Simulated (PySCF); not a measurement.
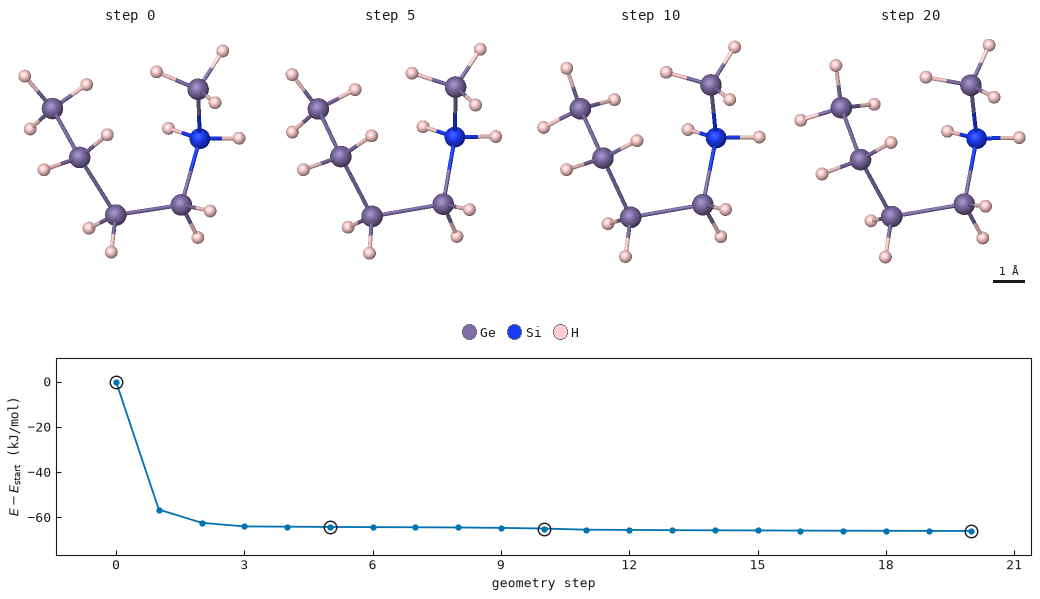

Frames of a relaxation of Ge5SiH14, marked on the history of the run. A ball-and-stick model, seen at a tilt.

The start comes from GFN2-xTB. Its atoms were then displaced at random by about 0.03 Å.

The calculation used PySCF 2.14.0, density-fitted response routines, PBE0-D3(BJ)/def2-SVP geometry optimisation, gas phase. 

> What happens along the run?

The energy falls by 66.1 kJ/mol in 20 geometry steps. The atom that moves furthest after the best rigid fit is an H atom (1.08 Å). Largest moves by element: H 1.08 Å, Ge 0.31 Å, Si 0.14 Å. Some distances before and after: Ge–Ge 2.252 → 2.426 Å, Ge–H 1.446 → 1.541 Å, H–Si 1.406 → 1.497 Å, Ge–H 1.593 → 1.543 Å. Bond angles that change, for instance: H–Ge–H 100.8° → 107.8°, Ge–Ge–Ge 117.1° → 110.3°, Si–Ge–H 116.5° → 109.8°. Among other motions, groups turn about Ge–Ge by about 30°. The run took 9.7 min on 2 threads of Intel(R) Xeon(R) 6975P-C (shared host). From step 0 to 5: an H atom moves most (0.35 Å), energy −64.3 kJ/mol. From step 5 to 10: an H atom moves most (0.53 Å), energy −0.70 kJ/mol. From step 10 to 20: an H atom moves most (0.31 Å), energy −1.06 kJ/mol.

```csv
step,"E − E(0), kJ/mol"
0,0.00
1,-56.59
2,-62.44
3,-64.06
4,-64.17
5,-64.29
6,-64.38
7,-64.43
8,-64.52
9,-64.70
10,-65.00
11,-65.50
12,-65.61
13,-65.71
14,-65.78
15,-65.83
16,-65.90
17,-65.95
18,-65.99
19,-66.03
20,-66.06
```
